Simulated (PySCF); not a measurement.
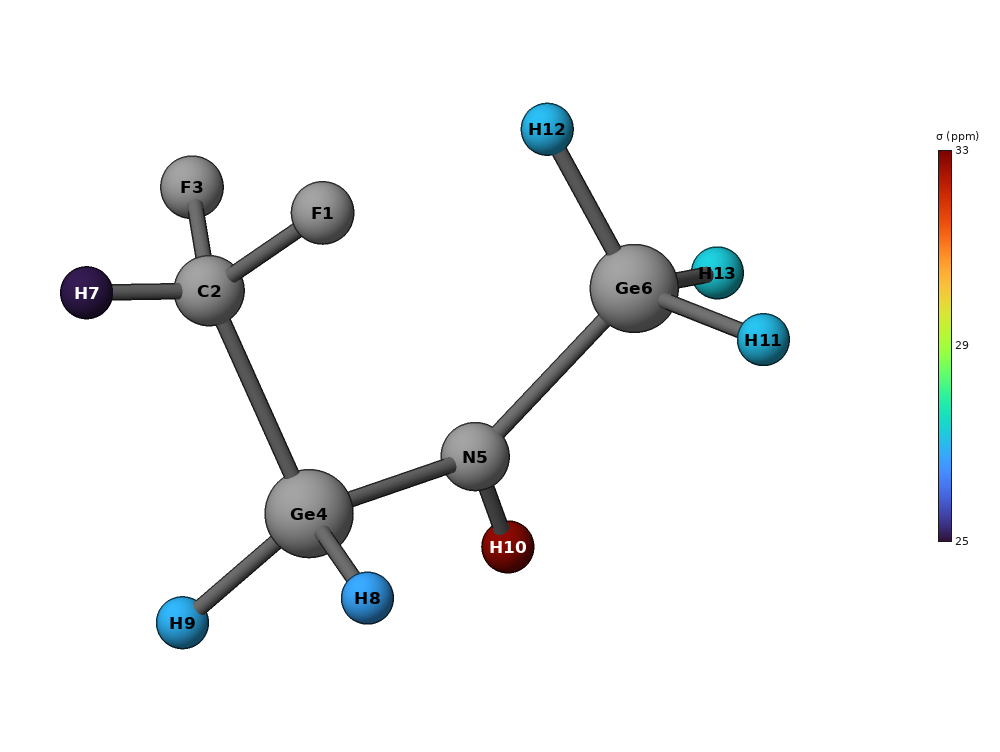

Atoms are coloured by their isotropic NMR shieldings (H only, the others grey). Geometry: an image of a reaction path computed with GFN2-xTB, not a minimum. Method: GIAO PBE0/pcSseg-1 NMR shielding, non-relativistic, gas phase (PySCF 2.14.0).

List the isotropic NMR shieldings of the H atoms.

| atom | σ (ppm) |
| --- | --- |
| H7 | 25.09 |
| H8 | 26.75 |
| H9 | 26.89 |
| H10 | 32.81 |
| H11 | 27.05 |
| H12 | 26.98 |
| H13 | 27.23 |

The PBE0/pcSseg-1 NMR shielding run behind this (13 atoms in its input) took 69 s (wall time) on one thread (processor not recorded).
